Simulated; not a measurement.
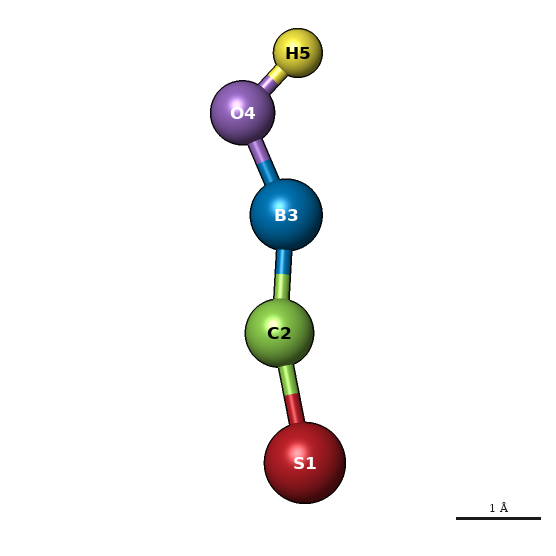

Orthographic view with a scale bar. Computed geometry: PBE-D4/def2-SVP optimisation. No frequency run is at hand to confirm it as a minimum.

Write Cartesian coordinates in Å in the frame of the picture: x to the right, y up, z towards the viewer, origin at the mean of the atomic positions.

```xyz
5
CHBOS
S    0.27  -2.72   0.26
C   -0.03  -1.17   0.11
B    0.05   0.24  -0.02
O   -0.47   1.47  -0.14
H    0.19   2.18  -0.21
```

Cost: the calculation behind this (5 atoms in its input) needed 17 s (wall time) on 2 threads of Arm Neoverse V1. The host was shared with other jobs. The program was a development build.
